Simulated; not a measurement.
# The atoms of 71SiO₂–29B₂O₃ (mol %) glass

A 71SiO₂–29B₂O₃ (mol %) glass at 2.23 g/cm³. The cell comes from a melt at 4000 K, run with Guillot and Sator's pair potential (2007) with the boron terms of Wang and co-workers (2018) and cooled to 300 K at 100 K/ps. After that cell and atoms were relaxed with PBE, which took the density from 2.07 to 2.23 g/cm³. The frame is the periodic cell; solids at its faces reach over the edge.

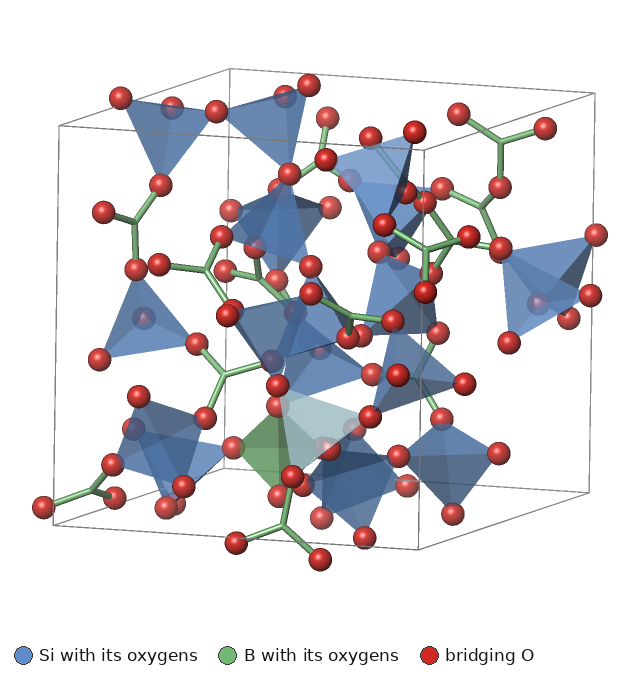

Each solid has a Si or B atom inside and that atom's oxygens at its corners; atoms with fewer than four oxygens are drawn with sticks. All 64 oxygens bridge: they belong to two or more such atoms. Neighbouring groups share one corner each, never an edge.

Values given without a source come from calculations.

Measured cost: 4.7 min on 4 threads of Arm Neoverse V1, shared host (cell relaxation, PBE, Si5B4O16, 100 atoms, k-mesh 1×1×1, cutoff 420 eV).
